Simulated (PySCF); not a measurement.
C$_{2}$H$_{4}$BrFO, SMILES `OCC(F)Br`.

Computed with PySCF, B3LYP/def2-SVPD, geometry: GFN2-xTB. No frequency check shows the geometry to be a minimum. GFN2-xTB bond lengths at metals and heavier atoms can be off by up to 0.1 Å and shapes distorted, which carries into these values.

Coordinates in Å:

```
O1       2.7747   -0.4927    0.1452
C2       1.4547   -0.7280   -0.2449
C3       0.5123    0.3086    0.3633
F4       0.7593    1.5296   -0.1780
Br5     -1.3446   -0.1606   -0.0085
H6       3.0720    0.3527   -0.2138
H7       1.1888   -1.7191    0.1298
H8       1.3393   -0.7147   -1.3377
H9       0.6269    0.3965    1.4487
```

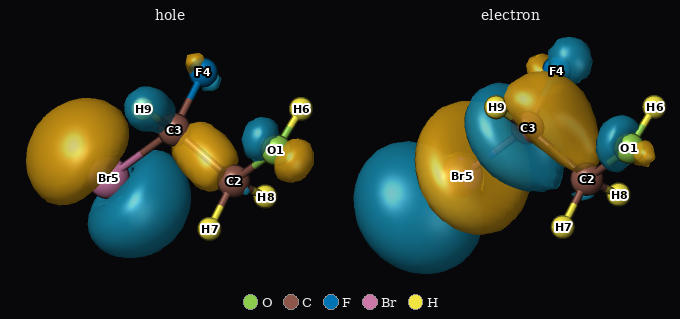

Leading natural transition orbital pair of S₁ (full linear response singlet states); the surfaces enclose about 70 % of each orbital's density.

> Where does the state lie, and where do hole and electron sit?

6.04 eV (205 nm), f = 0.005, partly diffuse acceptor orbital; the leading pair carries 100 %; hole on Br5 (78 %), C3 (6 %) and O1 (5 %), electron on Br5 (55 %) and C3 (28 %) (atom shares of so diffuse an orbital are rough); their centroids lie 0.1 Å apart. In canonical orbitals it is mainly HOMO → LUMO (93 %). The HOMO–LUMO gap is 7.25 eV.

The PySCF run behind this (9 atoms in its input) took 17 min of wall time on one thread of Arm Neoverse V1. The host was shared, so the time is rough.
